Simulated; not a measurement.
# Mg/MoS₂/ZrN, plane by plane

A film of MoS₂ between Mg and ZrN, with empty space beyond the electrodes. The picture shows the structure after relaxing the atoms with PBE with D3(BJ) dispersion.

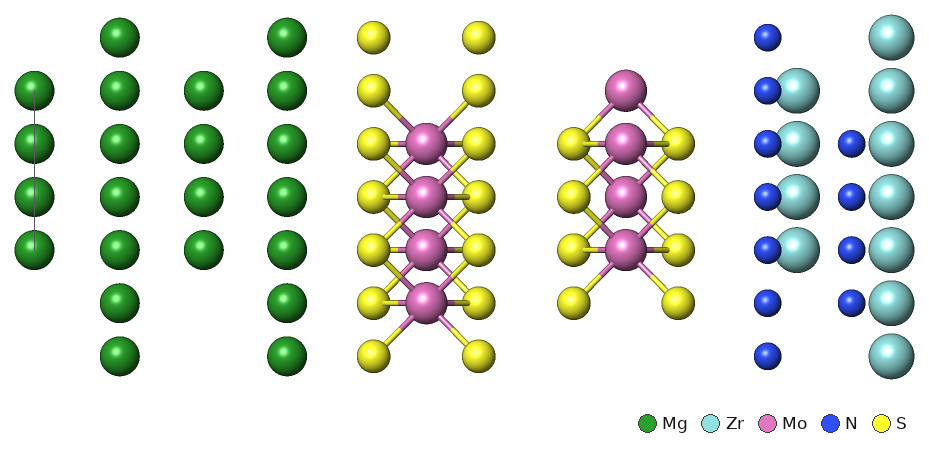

Left to right the picture shows four planes of Mg, six planes that each hold Mo or S, and four planes of ZrN. From its first to its last plane the MoS₂ film measures 9.09 Å. Next to it the electrodes' nearest planes stand 2.58 Å away on the left and 2.67 Å on the right. To share one net in the plane, the materials are stretched (+) or compressed (−) along the interface: Mg by −0.6 % and ZrN by −2.5 %.

| plane | atoms | distance to the next (Å) |
| --- | --- | --- |
| 1 | 1 Mg | 2.55 |
| 2 | 1 Mg | 2.51 |
| 3 | 1 Mg | 2.49 |
| 4 | 1 Mg | 2.58 |
| 5 | 1 S | 1.57 |
| 6 | 1 Mo | 1.56 |
| 7 | 1 S | 2.84 |
| 8 | 1 S | 1.55 |
| 9 | 1 Mo | 1.56 |
| 10 | 1 S | 2.67 |
| 11 | 1 N | 0.88 |
| 12 | 1 Zr | 1.63 |
| 13 | 1 N | 1.19 |
| 14 | 1 Zr |  |

Cost of the run (relaxation of atoms, PBE+D3(BJ), Mg2ZrMoS2N, 14 atoms, k-mesh 8×8×1, cutoff 420 eV): 51 s of wall time on 4 threads of Arm Neoverse V2, shared host.
